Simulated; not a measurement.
# Run report: Ac²⁺, atomic calculation

Ac²⁺ (Z = 89, 87 electrons) in the configuration [Rn] 7s1 (high spin). Computed at this level: non-relativistic Kohn-Sham, PBEsol, spin-polarised, spherical densities, point nucleus (the in-house radial solver).

### Input
```
Z 89
configuration [Rn] 7s1
relativity non-relativistic
functional pbe_sol,pbe_sol
spin polarised
nucleus point
```

Energies in input and log are in hartree, lengths in bohr.

### Log
```
1s      1   1.0000       -3444.82621231
2s      1   1.0000        -593.29390370
2p      1   3.0000        -573.32763768
3s      1   1.0000        -147.87285351
3p      1   3.0000        -138.17803491
3d      1   5.0000        -120.05465393
4s      1   1.0000         -36.70457764
4p      1   3.0000         -32.29517400
4d      1   5.0000         -24.09177323
4f      1   7.0000         -12.78910144
5s      1   1.0000          -8.23436334
5p      1   3.0000          -6.58346437
5d      1   5.0000          -3.73761438
6s      1   1.0000          -1.69862774
6p      1   3.0000          -1.24007537
7s      1   1.0000          -0.50392436
1s      2   1.0000       -3444.82593821
2s      2   1.0000        -593.29373664
2p      2   3.0000        -573.32747596
3s      2   1.0000        -147.87267511
3p      2   3.0000        -138.17785743
3d      2   5.0000        -120.05448960
4s      2   1.0000         -36.70427714
4p      2   3.0000         -32.29486595
4d      2   5.0000         -24.09145770
4f      2   7.0000         -12.78878532
5s      2   1.0000          -8.23363019
5p      2   3.0000          -6.58264255
5d      2   5.0000          -3.73645749
6s      2   1.0000          -1.69515885
6p      2   3.0000          -1.23484945
7s      2   0.0000          -0.47062248
Etot -23720.451921166776
Ekin 23715.06522096932
Encl -56245.65169929278
Eh 9217.044007443728
Exc -406.9094502870464
err 1.3269347945576923e-08
it 14
```

### Orbitals

| orbital | occupation | energy (eV) | ⟨r⟩ (bohr) | outer maximum (bohr) |
| --- | --- | --- | --- | --- |
| 1s up | 1 | −93738.5 | 0.01700 | 0.0113 |
| 1s down | 1 | −93738.5 | 0.01700 | 0.0113 |
| 2s up | 1 | −16144.3 | 0.07124 | 0.0611 |
| 2s down | 1 | −16144.3 | 0.07124 | 0.0611 |
| 2p up | 3 | −15601.0 | 0.06009 | 0.0473 |
| 2p down | 3 | −15601.0 | 0.06009 | 0.0473 |
| 3s up | 1 | −4023.8 | 0.1779 | 0.166 |
| 3s down | 1 | −4023.8 | 0.1779 | 0.166 |
| 3p up | 3 | −3760.0 | 0.1688 | 0.155 |
| 3p down | 3 | −3760.0 | 0.1688 | 0.155 |
| 3d up | 5 | −3266.9 | 0.1465 | 0.121 |
| 3d down | 5 | −3266.8 | 0.1465 | 0.121 |
| 4s up | 1 | −998.782 | 0.3824 | 0.363 |
| 4s down | 1 | −998.774 | 0.3824 | 0.363 |
| 4p up | 3 | −878.796 | 0.3826 | 0.360 |
| 4p down | 3 | −878.788 | 0.3826 | 0.360 |
| 4d up | 5 | −655.571 | 0.3806 | 0.348 |
| 4d down | 5 | −655.562 | 0.3806 | 0.348 |
| 4f up | 7 | −348.009 | 0.3720 | 0.298 |
| 4f down | 7 | −348.001 | 0.3720 | 0.298 |
| 5s up | 1 | −224.068 | 0.8024 | 0.757 |
| 5s down | 1 | −224.048 | 0.8024 | 0.757 |
| 5p up | 3 | −179.145 | 0.8412 | 0.784 |
| 5p down | 3 | −179.123 | 0.8411 | 0.784 |
| 5d up | 5 | −101.706 | 0.9511 | 0.855 |
| 5d down | 5 | −101.674 | 0.9510 | 0.855 |
| 6s up | 1 | −46.222 | 1.784 | 1.64 |
| 6s down | 1 | −46.128 | 1.781 | 1.64 |
| 6p up | 3 | −33.744 | 1.997 | 1.80 |
| 6p down | 3 | −33.602 | 1.988 | 1.80 |
| 7s up | 1 | −13.712 | 4.023 | 3.76 |
| 7s down | 0 | −12.806 | 3.963 | 3.72 |

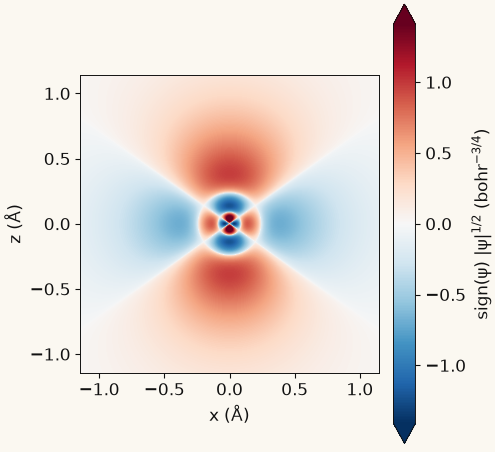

**Figure 1.** The 5d(z²) orbital of up spin. In the xz plane through the nucleus, the colour gives the signed square root of ψ. (1 bohr = 0.529 Å.) The radial function comes from the spherical calculation and is multiplied by a real spherical harmonic; the overall sign is chosen so that the largest lobe of P(r) is positive. It has two nodal cones about z and 2 radial nodes, at r = 0.166 and 0.455 bohr. The outermost maximum of P² lies at 0.855 bohr, ⟨r⟩ = 0.951 bohr, 90 % of the charge lies within 1.38 bohr, and the eigenvalue is −101.7 eV, with 5 electrons in the shell for this spin.

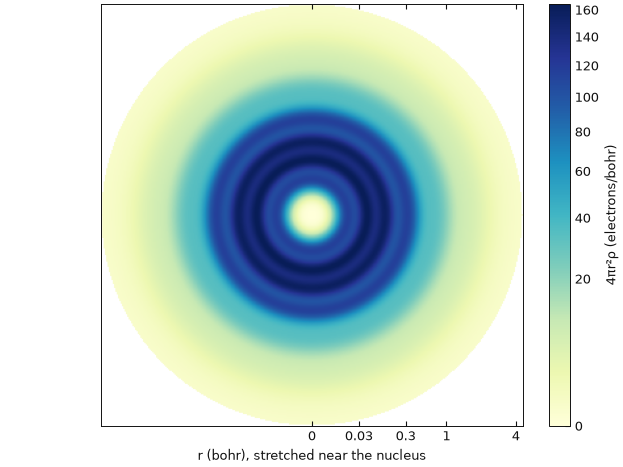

**Figure 2.** The radial density 4πr²ρ as a disc about the nucleus, with the radius drawn as r to the power 0.3. There are 4 maxima, at r = 0.0127, 0.0524, 0.131 and 0.319 bohr, parted by minima at 0.0217, 0.0874 and 0.232 bohr, inside which lie 1.9, 11.4 and 30.7 electrons. The configuration has 7 principal shells, so not every shell has a maximum of its own.

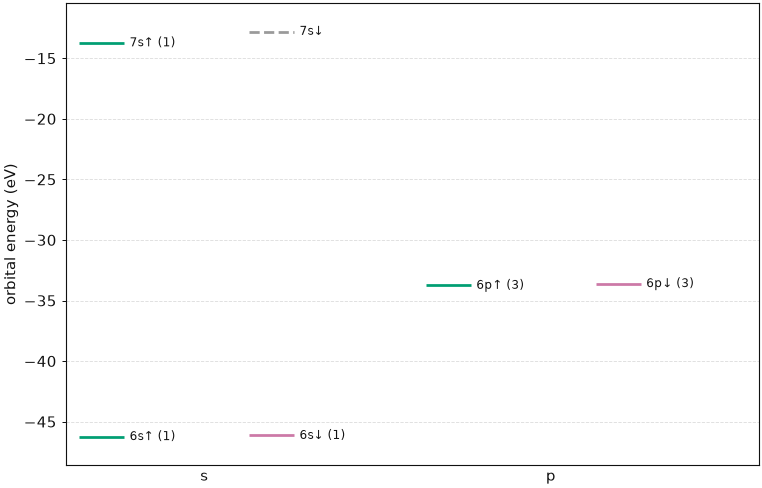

**Figure 3.** The outer levels are drawn by angular momentum (occupations in brackets, up spins at the left of each column and down spins at the right, empty levels dashed). The highest occupied level is 7s up at −13.7 eV. From the top down the occupied levels run 7s up (−13.7 eV), 6p down (−33.6 eV), 6p up (−33.7 eV), 6s down (−46.1 eV), 6s up (−46.2 eV). The lowest empty level drawn is 7s down at −12.8 eV. The largest exchange splitting (down less up) among the shells drawn in both spins is that of 7s, 0.906 eV. The semi-empirical ionisation energy (NIST) is 17.4 eV; minus the highest level, 13.7 eV, lies 21 % below it, as is usual for a semilocal functional, whose potential decays too fast. Relativity, left out here, matters at this nuclear charge.

### Summary

| quantity | value |
| --- | --- |
| outcome | converged |
| total energy | −23720.4519 hartree |
| kinetic energy | 23715.0652 hartree |
| electron–nucleus energy | −56245.6517 hartree |
| Hartree energy | 9217.0440 hartree |
| exchange–correlation energy | −406.909450 hartree |
| radius at density 0.001 e/bohr³ | 4.71 bohr |
| SCF iterations | 14 |
| hardware | 1 CPU thread, shared host |

### Remarks

Relativity is left out, which matters for an atom this heavy.

Cost: the run behind this took 0.33 s of wall time on one thread (processor not recorded).
